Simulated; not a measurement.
Run report: ThRh$_{2}$Si$_{2}$, single-point calculation

ThRh$_{2}$Si$_{2}$ (I4/mmm, 5 atoms in the cell), computed with DFT PBE, spin-orbit coupling, plane waves, PAW.

It belongs to a series of runs on one base structure; here: volume × 1.05, atoms carried along. Figures and captions count atoms from 1; the log counts them from 0 in places.

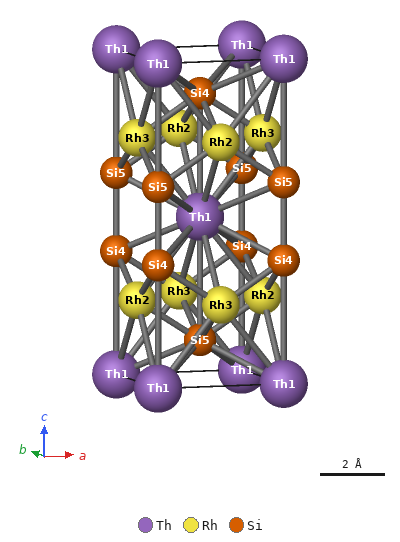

**Figure 1.** The structure (ball-and-stick view of the cell 2 times as large as that of the calculation, set on its symmetry axes, seen slightly off an axis; atoms are numbered from 1 in the order of the input).

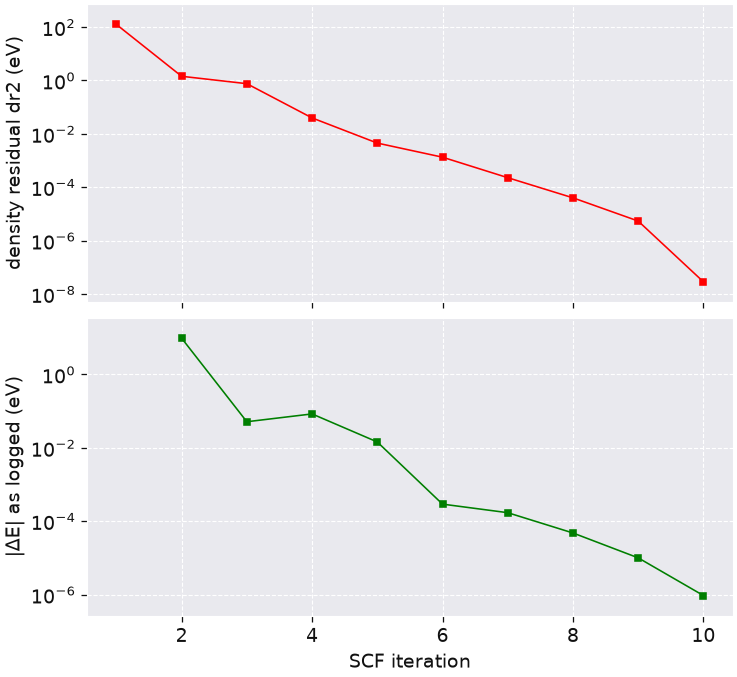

**Figure 2.** Convergence of the self-consistent field: density residual dr2 and size of the energy change against the SCF iteration. The residual falls at every step.

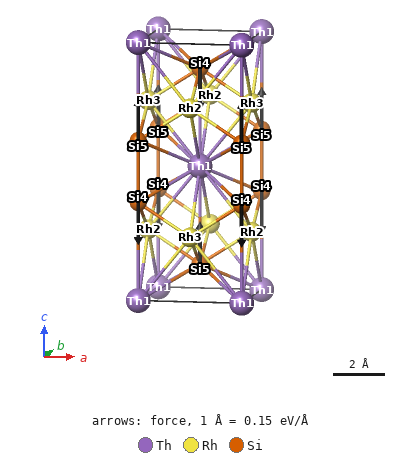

**Figure 3.** Forces on the atoms as black arrows (ball-and-stick view of the cell 2 times as large as that of the calculation, set on its symmetry axes, seen slightly off an axis; atoms are numbered from 1 in the order of the input). The largest act on Si4, Si5 (0.25 eV/Å). The geometry is not a stationary point of this energy.

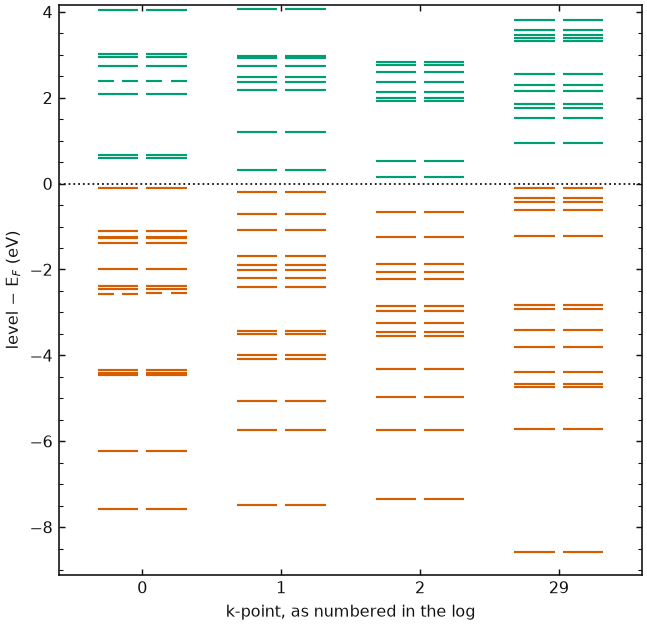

**Figure 4.** Kohn–Sham levels near the Fermi level (dotted) at the few k-points that the log prints; levels within 0.02 eV of each other stand side by side. The system is metallic on the full mesh.

The input and output of the run follow.

**Input file**
```yaml
crystal:
  lattice:
    - [-2.0720936541, 2.0720936541, 5.1202994685]
    - [2.0720936541, -2.0720936541, 5.1202994685]
    - [2.0720936541, 2.0720936541, -5.1202994685]
  atoms:
    - { symbol: Th, position: [0.0, 0.0, 0.0] }
    - { symbol: Rh, position: [0.75, 0.25, 0.5] }
    - { symbol: Rh, position: [0.25, 0.75, 0.5] }
    - { symbol: Si, position: [0.3795105538, 0.3795105538, 0.0] }
    - { symbol: Si, position: [0.6204894462, 0.6204894462, 0.0] }
basis:
  ecutwfc: 420
  ecutrho_ratio: 4
kpoints:
  mp_grid: { grid: [6, 6, 6] }
hamiltonian:
  xc: pbe
scf:
  occupations: { method: gaussian, width: 0.05 }
output:
  forces: true
  stress: true
  eigenvalues: true
  populations: true
  hubbard: { sites: [{ species: Th, l: f }] }
  topological_invariants: true
magnetization:
  noncollinear: true
  spin_orbit: true
```

Command:
```bash
dft run input.yaml --threads 8 --pin off --max-ram 15360MiB --backend cpu --events-out ev --progress --plain --runs-dir out
```

**Log**
```
basis.fft_grid_basis auto: the FFT boxes are laid along the combinations [[1, 0, 1], [0, 1, 1], [0, 0, 1]] of the cell's own vectors, 4.144, 4.144 and 5.900 Å long. The dense box has 30×30×40 points. Along the cell's own vectors, as sized, it would have 40×40×40, 1.78 times as many. Of the 16 symmetry operations that the crystal satisfies within crystal.symmetry.tolerance (time reversal apart; of a slab, those that keep its plane) the dense box along the cell's own vectors carries 16, and the one as laid loses 12 of those. basis.fft_grid_basis: typed keeps the cell's own vectors: state it where this run's energies or levels are differenced outside the engine with another run's, or held beside a run that keeps those vectors.
Th: projections on atomic orbitals take those of the free atom [Xe 4f14 5d10] 5f0 6s2 6p6 6d2 7s2, of charge +0.00 (hamiltonian.pseudopotentials.projection_atoms); the dataset's partial waves leave at most 4.1e-5 of an orbital's norm unspanned inside its sphere
band count auto-derived: 82 (N_el = 54.0; filled up to band 54; 66 without output.topological_invariants, output.pair_interaction, output.eigenstates.de_dk, output.active_space.bands or, under a hybrid functional, output.transmission)
Engine: dft, x86_64-unknown-linux-gnu
Pseudopotentials: kind: paw_fr
Pseudopotential: Th, paw_fr, valence charge 12, recommended cutoff 420 eV (normal), Th.paw#standard-fr
Pseudopotential: Rh, paw_fr, valence charge 17, recommended cutoff 420 eV (normal), Rh.paw#standard-fr
Pseudopotential: Si, paw_fr, valence charge 4, recommended cutoff 420 eV (normal), Si.paw#standard-fr
Functional definition: PBE
  parameter kappa = 0.804
  parameter beta = 0.06672455060314922
  exchange = pbe_x(kappa = kappa, mu = beta*pi^2/3)
  correlation = pbe_c(beta = beta)
non-collinear run that drives no moment, with spin-orbit: no starting moment large enough to seed its density (crystal.atoms[].spin), no starting occupations that ask for one, no magnetisation constraint and no magnetic field, so the semilocal B_xc is pinned to zero
Crystal: 5 atoms, lattice volume = 87.937 Å³
Basis set: ecut = 420 eV, 1677 PW (Γ), FFT grids on a1+a3, a2+a3, a3, exchange–correlation on 60×60×80 points (8 copies of the dense FFT grid, shifted against one another)
Bands: 82, of which v1, the nominal top of the filled ones, is band 54 counted from 1 (53 counted from 0)
Symmetry: 16 space group operations + 16 with time reversal
Magnetic group: BNS 139.532 (UNI 1192), of the structure as read, at distance tolerance 4.4e-5 Å
k-points: 30 of 216
Projection manifold: j_resolved (fully-relativistic pseudo-atomic orbitals)
Non-local potential: Th, projectors of the file, l = 0: 3, l = 1: 4, l = 2: 4, l = 3: 6
Non-local potential: Rh, projectors of the file, l = 0: 3, l = 1: 4, l = 2: 4, l = 3: 2
Non-local potential: Si, projectors of the file, l = 0: 2, l = 1: 4, l = 2: 4
PAW form: soft (Blöchl's): semilocal exchange-correlation on the pseudo side does not see the compensation charge
PAW one-centre angular grid: Th, 590 points (default); XC on 64 Gauss nodes
PAW one-centre angular grid: Rh, 590 points (default); XC on 96 Gauss nodes
PAW one-centre angular grid: Si, 110 points (default); XC on 64 Gauss nodes
Initial density: superposition of atomic densities (chi_scale 0.1, normalization cell, long waves kept (reshape's long-wave potential 0.00 eV rms))
Initial wavefunctions: pseudopotential atomic-orbital guess
Functional: x = pbe(κ = 0.804, μ = 0.2195149727645171), c = pbe(β = 0.06672455060314922)
SCF iter   1: F=—  HF=-27403.269779 eV  |F-HF|=—  |Δ(HF+E_count)|=         —  Δρ=2.52e-1  dr2=1.25e2  dr2_m=0.00e0 (ungated)  ethr=3.10e-3  |M|=0.00e0 ∫|m|=0.00e0 μB  |m|>n=0.0e0 m-floor=0.0e0 τ_xc=0.0e0  β_m=0.30  ⟨swp⟩=5.1  Hψ=5476  notcnv=0  defer=56
preconditioner: auto → Kerker (q_TF=auto, 2.515 Å⁻¹)  [metal: Δε(μ)=0.021 eV  Ē_g=7.243 eV  σ=0.050 eV  W_gap=0.23  n_scr=32 (ndim 8)  ℏωp=23.1 eV  f_vac=0.000  D(μ)=4.65/eV (n_scr^D=36)]
spin=Noncollinear: Kerker preconditioning applied to the charge; magnetization (m_x, m_y, m_z) channels mix plain (no charge-response kernel on spin).
SCF iter   2: F=—  HF=-27393.581487 eV  |F-HF|=—  |Δ(HF+E_count)|=    9.69e0  Δρ=4.03e-2  dr2=1.43e0  dr2_m=0.00e0 (ungated)  ethr=3.10e-3  |M|=0.00e0 ∫|m|=0.00e0 μB  |m|>n=0.0e0 m-floor=0.0e0 τ_xc=0.0e0  β_m=0.30  ⟨swp⟩=3.3  Hψ=2477  notcnv=0  defer=674
SCF iter   3: F=—  HF=-27393.530270 eV  |F-HF|=—  |Δ(HF+E_count)|=   5.12e-2  Δρ=2.97e-2  dr2=7.55e-1  dr2_m=0.00e0 (ungated)  ethr=2.65e-3  |M|=0.00e0 ∫|m|=0.00e0 μB  |m|>n=0.0e0 m-floor=0.0e0 τ_xc=0.0e0  β_m=0.65  ⟨swp⟩=1.8  Hψ=1473  notcnv=0  defer=674
SCF iter   4: F=—  HF=-27393.446635 eV  |F-HF|=—  |Δ(HF+E_count)|=   8.36e-2  Δρ=5.30e-3  dr2=3.94e-2  dr2_m=0.00e0 (ungated)  ethr=1.40e-3  |M|=0.00e0 ∫|m|=0.00e0 μB  |m|>n=0.0e0 m-floor=0.0e0 τ_xc=0.0e0  β_m=0.72  ⟨swp⟩=2.7  Hψ=1572  notcnv=0  defer=676
SCF iter   5: F=—  HF=-27393.432224 eV  |F-HF|=—  |Δ(HF+E_count)|=   1.44e-2  Δρ=1.79e-3  dr2=4.49e-3  dr2_m=0.00e0 (ungated)  ethr=7.29e-5  |M|=0.00e0 ∫|m|=0.00e0 μB  |m|>n=0.0e0 m-floor=0.0e0 τ_xc=0.0e0  β_m=0.86  ⟨swp⟩=2.3  Hψ=1670  notcnv=0  defer=674
SCF iter   6: F=—  HF=-27393.431933 eV  |F-HF|=—  |Δ(HF+E_count)|=   2.91e-4  Δρ=8.41e-4  dr2=1.33e-3  dr2_m=0.00e0 (ungated)  ethr=8.32e-6  |M|=0.00e0 ∫|m|=0.00e0 μB  |m|>n=0.0e0 m-floor=0.0e0 τ_xc=0.0e0  β_m=0.93  ⟨swp⟩=2.1  Hψ=1562  notcnv=0  defer=672
SCF iter   7: F=—  HF=-27393.431763 eV  |F-HF|=—  |Δ(HF+E_count)|=   1.70e-4  Δρ=3.24e-4  dr2=2.27e-4  dr2_m=0.00e0 (ungated)  ethr=2.45e-6  |M|=0.00e0 ∫|m|=0.00e0 μB  |m|>n=0.0e0 m-floor=0.0e0 τ_xc=0.0e0  β_m=0.96  ⟨swp⟩=1.8  Hψ=947  notcnv=0  defer=672
SCF iter   8: F=—  HF=-27393.431715 eV  |F-HF|=—  |Δ(HF+E_count)|=   4.76e-5  Δρ=1.26e-4  dr2=3.99e-5  dr2_m=0.00e0 (ungated)  ethr=4.21e-7  |M|=0.00e0 ∫|m|=0.00e0 μB  |m|>n=0.0e0 m-floor=0.0e0 τ_xc=0.0e0  β_m=0.98  ⟨swp⟩=2.7  Hψ=1394  notcnv=0  defer=672
SCF iter   9: F=—  HF=-27393.431705 eV  |F-HF|=—  |Δ(HF+E_count)|=   1.00e-5  Δρ=4.67e-5  dr2=5.39e-6  dr2_m=0.00e0 (ungated)  ethr=7.39e-8  |M|=0.00e0 ∫|m|=0.00e0 μB  |m|>n=0.0e0 m-floor=0.0e0 τ_xc=0.0e0  β_m=0.99  ⟨swp⟩=1.3  Hψ=1200  notcnv=0  defer=672
SCF iter  10: F=-27393.431704 eV  HF=-27393.431704 eV  |F-HF|=1.79e-8  |Δ(HF+E_count)|=   9.40e-7  Δρ=5.56e-6  dr2=2.85e-8  dr2_m=0.00e0 (ungated)  ethr=1.85e-10  |M|=0.00e0 ∫|m|=0.00e0 μB  |m|>n=0.0e0 m-floor=0.0e0 τ_xc=0.0e0  ⟨swp⟩=9.9  Hψ=7461  notcnv=0
Converged-ψ floor refinement (derivative, response, wavefunction or occupation consumer): ⟨swp⟩=5.8  Hψ=9430  notcnv=0
SCF 1 converged in 10 iterations: F = -27393.431704 eV  dr2 = 2.85e-8
  greatest PAW one-centre occupation: 1.000 electrons in one spin orbital (limit 2), on the Rh atom at site 2 (counted from 0), in its partial waves of l = 0
NSCF: frozen V_eff on 63 k-points
SCF converged after 10 iterations
Magnetization: |M| = 0.0000 μB,  M = (+0.0000, +0.0000, +0.0000) μB
Absolute magnetization: 0.0000 μB (∫|m|)
  site 0: m = (+0.0000, +0.0000, +0.0000) μB, |m| = 0.0000 μB  (R = 1.31 Å)
  site 1: m = (+0.0000, +0.0000, +0.0000) μB, |m| = 0.0000 μB  (R = 1.01 Å)
  site 2: m = (+0.0000, +0.0000, +0.0000) μB, |m| = 0.0000 μB  (R = 1.01 Å)
  site 3: m = (+0.0000, +0.0000, +0.0000) μB, |m| = 0.0000 μB  (R = 1.01 Å)
  site 4: m = (+0.0000, +0.0000, +0.0000) μB, |m| = 0.0000 μB  (R = 1.01 Å)
Free energy (F): -27393.431704 eV
Harris-Foulkes:  -27393.431704 eV  (|F-HF|=1.79e-8)
Internal energy: -27393.429168 eV  (E = F + TS)
E sigma→0 (E₀):  -27393.430436 eV
Entropy (-TS):   -0.002536 eV (-0.507 meV/atom)
Fermi energy:    16.109524 eV
--- Per-component energies (eV) ---
  E_band       = -303.854382
  E_kinetic    = 1460.437130
  E_local      = -5341.145509  (includes V_loc(G=0)·N_el)
  E_nonlocal   = 910.492455
  E_hartree    = 2046.429969
  E_xc         = -948.082144
  E_vxc        = -833.533756  (∫ρ·V_xc dr)
  E_paw        = -20318.694159  (= ΣΔE_a)
  E_vpaw       = -592.953281  (= ΣTr[D̂ρ^β])
  E_aug_tail   = 0.001706  (compensation charges beyond the density's cutoff)
  E_ewald      = -5202.868615
  E_smearing   = -0.002536  (= −TS)
  E_closure    = 0.000000  (closes the sum)
  Σ components = -27393.431704   (vs F -27393.431704, Δ=0.00e0)
--- Forces (eV/Å), atoms counted from 1 ---
  atom   1  Th     0.00000000     0.00000000     0.00000000
  atom   2  Rh     0.00000000    -0.00000000     0.00000000
  atom   3  Rh    -0.00000000    -0.00000000     0.00000000
  atom   4  Si    -0.00000000     0.00000000    -0.25388351
  atom   5  Si    -0.00000000     0.00000000     0.25388351
  max |Σ_I F_I| component: 5.55e-17 eV/Å
--- Stress (GPa, compression-positive) ---
       -3.640299       0.000000      -0.000000
        0.000000      -3.640299       0.000000
        0.000000       0.000000      -3.908102
  P = ⅓ Tr σ = -3.7296 GPa (-37.296 kbar)
--- Band table (eV; the first three rows and the last of 30) ---
  k-point 0: bands = ["-62.5648", "-62.5648", "-62.5399", "-62.5399", "-33.2051", "-33.2051", "-33.1315", "-33.1315", "-29.3683", "-29.3683", "-29.2598", "-29.2598", "-29.2318", "-29.2318", "-29.2044", "-29.2044", "-23.1489", "-23.1489", "-6.8910", "-6.8910", "0.5485", "0.5485", "0.7098", "0.7098", "5.5123", "5.5123", "8.5252", "8.5252", "9.8903", "9.8903", "11.6627", "11.6627", "11.6976", "11.6976", "11.7589", "11.7589", "13.5491", "13.5491", "13.5532", "13.5532", "13.6509", "13.6509", "13.7297", "13.7297", "14.1170", "14.1170", "14.7238", "14.7238", "14.8384", "14.8384", "14.8754", "14.8754", "15.0111", "15.0111", "16.0032", "16.0032", "16.7046", "16.7046", "16.7723", "16.7723", "18.1921", "18.1921", "18.5076", "18.5076", "18.5098", "18.5098", "18.8434", "18.8434", "19.0667", "19.0667", "19.1379", "19.1379", "20.1485", "20.1485", "20.2891", "20.2891", "20.3980", "20.3980", "20.6288", "20.6288", "22.4459", "22.4459"]
  k-point 1: bands = ["-62.5616", "-62.5616", "-62.5429", "-62.5429", "-33.1961", "-33.1961", "-33.1410", "-33.1410", "-29.3508", "-29.3508", "-29.2546", "-29.2546", "-29.2463", "-29.2463", "-29.2152", "-29.2152", "-23.1421", "-23.1421", "-6.9164", "-6.9164", "0.4895", "0.4895", "0.5547", "0.5547", "6.1390", "6.1390", "8.6136", "8.6136", "10.3682", "10.3682", "11.0470", "11.0470", "12.0262", "12.0262", "12.1098", "12.1098", "12.6048", "12.6048", "12.6867", "12.6867", "13.7100", "13.7100", "13.9115", "13.9115", "14.0989", "14.0989", "14.2105", "14.2105", "14.4176", "14.4176", "15.0257", "15.0257", "15.3984", "15.3984", "15.9137", "15.9137", "16.4375", "16.4375", "17.3174", "17.3174", "18.2867", "18.2867", "18.4778", "18.4778", "18.5856", "18.5856", "18.8415", "18.8415", "19.0405", "19.0405", "19.0769", "19.0769", "20.1782", "20.1782", "20.4494", "20.4494", "20.7546", "20.7546", "20.7755", "20.7755", "22.4358", "22.4358"]
  k-point 2: bands = ["-62.5554", "-62.5554", "-62.5491", "-62.5491", "-33.1787", "-33.1787", "-33.1603", "-33.1603", "-29.3314", "-29.3314", "-29.3008", "-29.3008", "-29.2273", "-29.2273", "-29.2100", "-29.2100", "-23.1289", "-23.1289", "-6.9631", "-6.9631", "0.2856", "0.2856", "0.4773", "0.4773", "6.8171", "6.8171", "8.7736", "8.7736", "10.3661", "10.3661", "11.1340", "11.1340", "11.7885", "11.7885", "12.5711", "12.5711", "12.6550", "12.6550", "12.8514", "12.8514", "13.1488", "13.1488", "13.2526", "13.2526", "13.8973", "13.8973", "14.0616", "14.0616", "14.2403", "14.2403", "14.8752", "14.8752", "15.4479", "15.4479", "16.2662", "16.2662", "16.6451", "16.6451", "18.0357", "18.0357", "18.1138", "18.1138", "18.2460", "18.2460", "18.4838", "18.4838", "18.7207", "18.7207", "18.8675", "18.8675", "18.9490", "18.9490", "20.5465", "20.5465", "20.6754", "20.6754", "20.7808", "20.7808", "21.3112", "21.3112", "21.3535", "21.3535"]
  k-point 29: bands = ["-62.5648", "-62.5648", "-62.5399", "-62.5399", "-33.2051", "-33.2051", "-33.1317", "-33.1317", "-29.3684", "-29.3684", "-29.2598", "-29.2598", "-29.2325", "-29.2325", "-29.2044", "-29.2044", "-23.1463", "-23.1463", "-6.8967", "-6.8967", "0.4362", "0.4362", "0.7257", "0.7257", "6.3916", "6.3916", "7.5304", "7.5304", "10.3919", "10.3919", "11.3657", "11.3657", "11.4398", "11.4398", "11.7214", "11.7214", "12.3058", "12.3058", "12.6975", "12.6975", "13.1811", "13.1811", "13.2892", "13.2892", "14.8848", "14.8848", "15.5048", "15.5048", "15.6794", "15.6794", "15.7818", "15.7818", "16.0003", "16.0003", "17.0538", "17.0538", "17.6356", "17.6356", "17.8749", "17.8749", "17.9686", "17.9686", "18.2782", "18.2782", "18.4041", "18.4041", "18.6680", "18.6680", "19.4376", "19.4376", "19.5012", "19.5012", "19.5710", "19.5710", "19.6957", "19.6957", "19.9208", "19.9208", "20.7608", "20.7608", "21.3048", "21.3048"]
--- Löwdin populations: 5 sites ---
  site symbol       q [e]
     0     Th     11.8491
     1     Rh     16.8111
     2     Rh     16.8111
     3     Si      4.0739
     4     Si      4.0739
  spilling = 0.007053 (of n_electrons = 54.000000)
--- Occupation matrices: 1 shell (Löwdin-built; ε = 2.00e-2, provisional) ---
  Th0 f_5F: site group D4h (4/mmm)
  Th0 f_5F spinor Tr n = 0.5190  λ = 0.027 0.027 0.027 0.027 0.029 0.029 0.031 0.031 0.046 0.046 0.047 0.047 0.052 0.052  [14× z3 0.14 E3/2u(0.57)]
  Tr n, λ and their labels are of the run-group-symmetrised matrices; stabiliser: 32 of 32 elements of G0×{1,Θ} (closed), max defect 1.9e-16 at τ = 4.2e-3
--- Topological invariants of the lowest 54 bands, as many as the electrons (of this functional, at the state reached) ---
  no Z2 indices: the filled and the empty bands are not found separated everywhere
  by the parities at the time-reversal-invariant momenta: Z2 = 1;(111), if the filled and the empty bands are apart between them
  bands 54 and 55 are not found separated in these cells of the mesh, within one of each symmetry-equivalent set of those that the search began with, neighbours on one line: 1
    smallest gap kept 6.33e-4 eV, known to 9.3e-4 eV, at k = (0.2630, 0.2630, 0.7370) in reciprocal vectors, cells: 1
  where that gap is no wider than the gaps at the run's k-points are known to, converge the SCF further (scf.convergence.dr2_threshold)
  smallest direct gap kept (no minimum is searched for): 6.33e-4 eV, known to 9.3e-4 eV, at k = (0.2630, 0.2630, 0.7370) in reciprocal vectors
  plane       ν
  k1 = 0      0
  k1 = 1/2    1
  k2 = 0      0
  k2 = 1/2    1
  k3 = 0      0
  k3 = 1/2    1
```

**File populations.tsv**
```
# site	symbol	l	j	q
# orbitals = lowdin
# n_electrons = 54.000000
# spilling = 0.007053
# projection_atom_Th: [Xe 4f14 5d10] 5f0 6s2 6p6 6d2 7s2
0	Th	0_6S	0.5	1.931556
0	Th	0_7S	0.5	0.549121
0	Th	1_6P	0.5	1.993220
0	Th	1_6P	1.5	3.963174
0	Th	2_6D	1.5	1.216102
0	Th	2_6D	2.5	1.676921
0	Th	3_5F	2.5	0.244474
0	Th	3_5F	3.5	0.274574
1	Rh	0_4S	0.5	1.980644
1	Rh	0_5S	0.5	0.521679
1	Rh	1_4P	0.5	1.995594
1	Rh	1_4P	1.5	3.990057
1	Rh	2_4D	1.5	3.412643
1	Rh	2_4D	2.5	4.910443
2	Rh	0_4S	0.5	1.980644
2	Rh	0_5S	0.5	0.521679
2	Rh	1_4P	0.5	1.995594
2	Rh	1_4P	1.5	3.990057
2	Rh	2_4D	1.5	3.412643
2	Rh	2_4D	2.5	4.910443
3	Si	0_3S	0.5	1.235355
3	Si	1_3P	0.5	0.940423
3	Si	1_3P	1.5	1.898149
4	Si	0_3S	0.5	1.235355
4	Si	1_3P	0.5	0.940423
4	Si	1_3P	1.5	1.898149
```

**Key numbers**

```csv
quantity,value
outcome,converged
space group (tolerance 0.01 Å),I4/mmm (139)
electrons treated,54
free energy,−27393.4317 eV
Fermi energy,16.110 eV
gap on the k-point mesh,none (metallic)
net moment of the cell,0.00 μB
integrated absolute moment,0.00 μB
pressure,−3.73 GPa
largest force (length of the vector),0.254 eV/Å
hardware,"8 threads of Intel Xeon (Sapphire Rapids), 64 GiB of memory available, shared host"
wall time,5.4 min (CPU time 35 min)
peak memory,4.1 GiB
```
